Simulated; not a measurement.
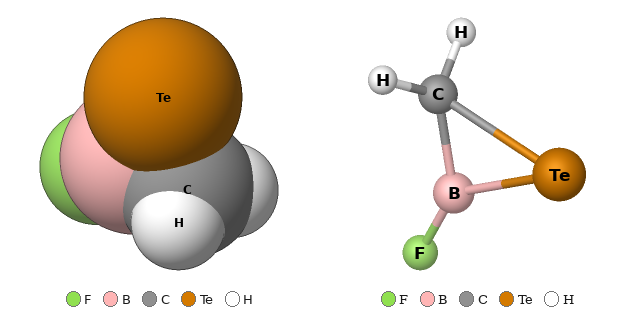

Two views of one molecule.

Computed geometry: PBE0-D4/def2-TZVP optimisation.

Which formula does it have?

CH2BFTe, 6 atoms: 1 carbon, 2 hydrogen, 1 boron, 1 fluorine and 1 tellurium.

How many bonds of each kind are drawn?

2 C–H, 1 B–F, 1 C–B, 1 C–Te, 1 B–Te.

How many sets of symmetry-equivalent atoms are there?

5: 1 F, 1 B, 1 C, 1 Te, 2 H.

More results for the same structure follow; atom numbers are the same in all pictures, views and colours differ.

**Shape**

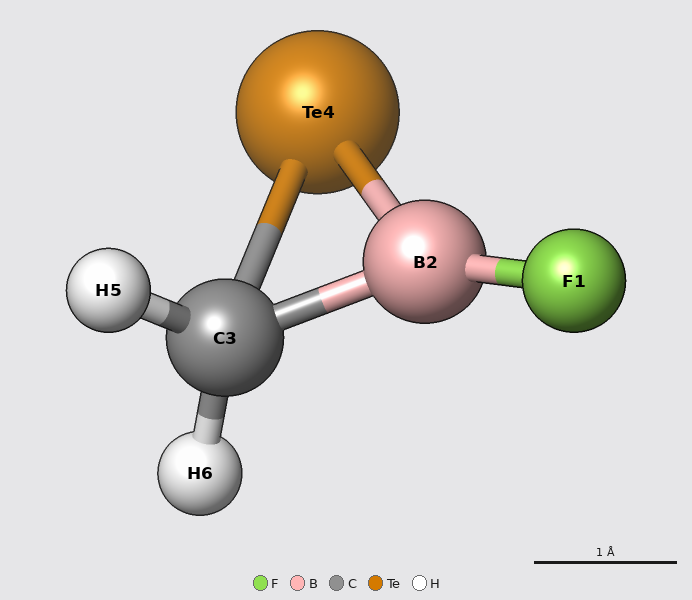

The atoms are numbered.

Which bond is the longest?

C3–Te4, 2.254 Å.

What is the dihedral angle F1–B2–Te4–C3?

180° in size, that is anti.

**Levels of theory compared**

Program: an electronic-structure code.

Tabulate HOMO energy (eV) at these levels: B97M-V/def2-TZVPP; BLYP-D4/def2-TZVPP; HSE06 (plane-wave form)-D4/def2-TZVPP; PBE-D4/def2-TZVPP; PBE0-D4/def2-QZVPP; PBE0-D4/def2-SVP; SPW92 (LDA)/def2-TZVPP; r2SCAN0-D4/def2-TZVPP; ωB97X-V/def2-TZVPP.

| level | HOMO energy (eV) |
| --- | --- |
| B97M-V/def2-TZVPP | −5.76 |
| BLYP-D4/def2-TZVPP | −5.42 |
| HSE06 (plane-wave form)-D4/def2-TZVPP | −6.21 |
| PBE-D4/def2-TZVPP | −5.60 |
| PBE0-D4/def2-QZVPP | −6.60 |
| PBE0-D4/def2-SVP | −6.52 |
| SPW92 (LDA)/def2-TZVPP | −5.77 |
| r2SCAN0-D4/def2-TZVPP | −6.73 |
| ωB97X-V/def2-TZVPP | −8.72 |

**Charges**

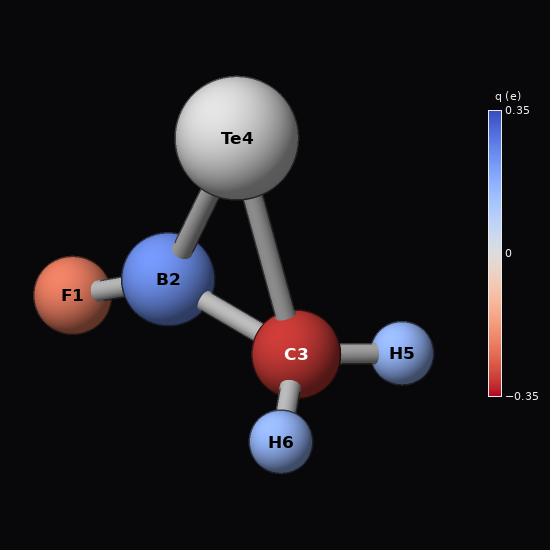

Atoms are coloured by their Mulliken charges. Level of theory: RKS B3LYP-D4/def2-TZVPP, core potentials on Te.

Which atom carries the highest charge (most positive or least negative)?

B2 (0.23 e).

And the lowest?

C3 (−0.31 e).

Give the Mulliken charges atom by atom.

```tsv
atom	value (e)
F1	−0.22
B2	0.23
C3	−0.31
Te4	0.00
H5	0.15
H6	0.15
```

**Dipole moment**

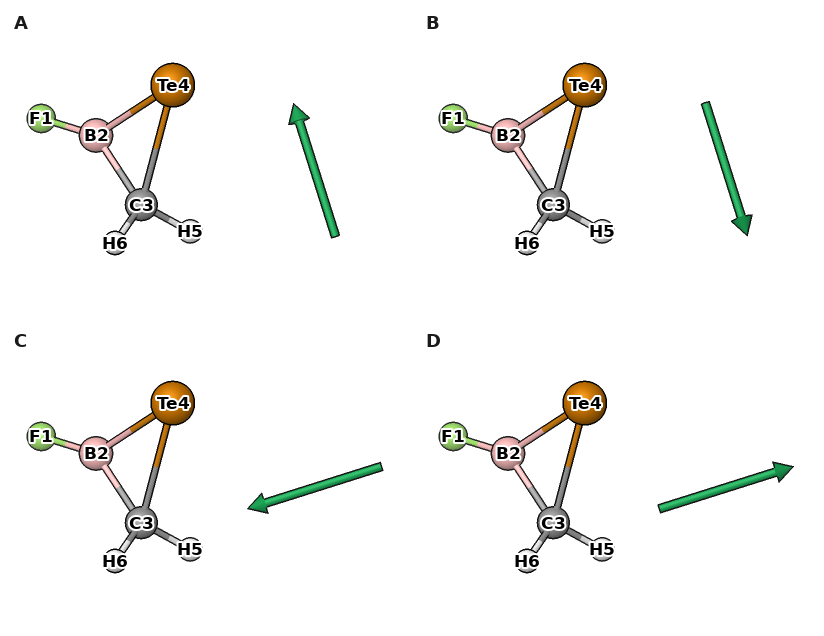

The same molecule four times, each with an arrow. Level of theory: RKS PBE0-D4/def2-TZVP, core potentials on Te.

Which arrow points along the dipole moment, from the negative to the positive end?

B. The dipole moment is 1.19 D; it points from the side of F1 to the side of H5, H6 (the outermost atoms at the two ends).

Mulliken values depend strongly on the basis set and can even reverse the polarity of a bond.

Cost: 12 timed runs behind this (inputs of 6 atoms) took 1.1 to 82 s of wall time each (median 3.9 s), on 2 threads of Arm Neoverse V1. Of these: PBE0-D4/def2-SVP single point, 1.4 s; PBE-D4/def2-TZVPP single point, 2.4 s; r2SCAN0-D4/def2-TZVPP single point, 4.3 s; PBE0-D4/def2-QZVPP single point, 6 s; B97M-V/def2-TZVPP single point, 9 s; PBE0-D4/def2-TZVP vibrational analysis, 82 s. Launch command: `dft run in.yaml --threads 2 --pin off --events-out ev --progress --plain --max-ram 4352MiB`. Each time covers all that its run computed. The hosts were shared, and the program was a development build.
